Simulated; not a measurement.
# How the atoms sit in Li₃SBr

Li₃SBr, cubic, space group Pm3̄m (No. 221), with a = 4.521 Å. This is the relaxed structure, by LDA.

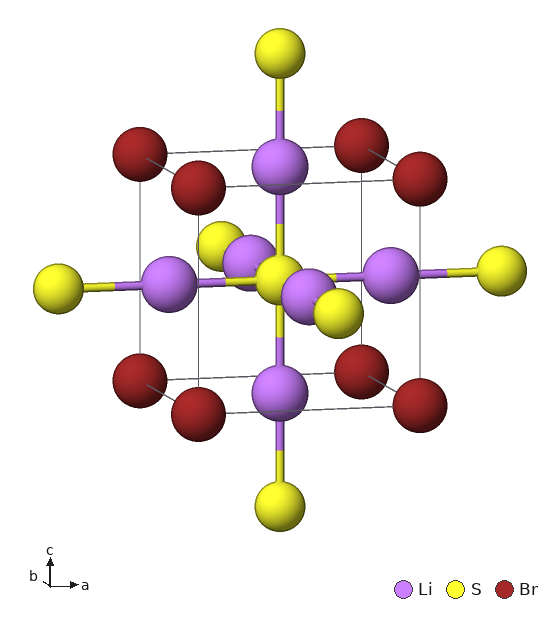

Thin lines mark the conventional cell. Atoms beyond the cell are drawn where they complete the neighbours of those inside.

**How many S atoms surround each Li, and how are they arranged?** Two S, in a straight line, 2.26 Å away.

**And seen from S: to which atoms is it bound?** To six Li.

The structure was constructed for the calculation and doesn't come from an experiment.

The run (cell relaxation, LDA, Li3SBr, 5 atoms, k-mesh 6×6×6, cutoff 420 eV) took 0.6 s on 4 threads of AMD EPYC 9R45 (Zen 5), shared host.
